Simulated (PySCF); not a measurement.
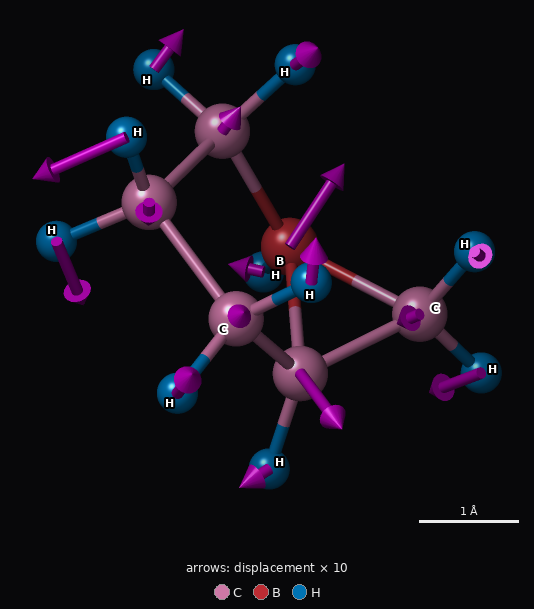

A relaxation of C₅H₁₀B (multiplicity 2). The starting structure is drawn; purple arrows show the displacements, magnified 10 times. The two geometries are superimposed by the best rigid fit.

A ball-and-stick model, seen from a free direction.

The start comes from GFN2-xTB.

Theory: PBE0-D3(BJ)/def2-SVP geometry optimisation, gas phase (PySCF). 

What happened in the run?

After 8 geometry steps the energy has fallen by 3.16 kcal/mol. The largest force component goes from 1 to 0.017 eV/Å. An H atom moves most after the best rigid fit: 0.11 Å. Largest moves by element: H 0.11 Å, C 0.11 Å, B 0.10 Å. Near-neighbour distances that change, for instance: B–C 1.765 → 1.932 Å, B–H 1.171 → 1.210 Å, B–C 1.644 → 1.619 Å, C–H 1.079 → 1.094 Å. Among the angles between lasting bonds that change: C–C–B 69.4° → 77.8°, C–C–B 60.7° → 55.0°, C–B–H 120.0° → 115.1°. The run took roughly 2.6 core-minutes on a shared host.
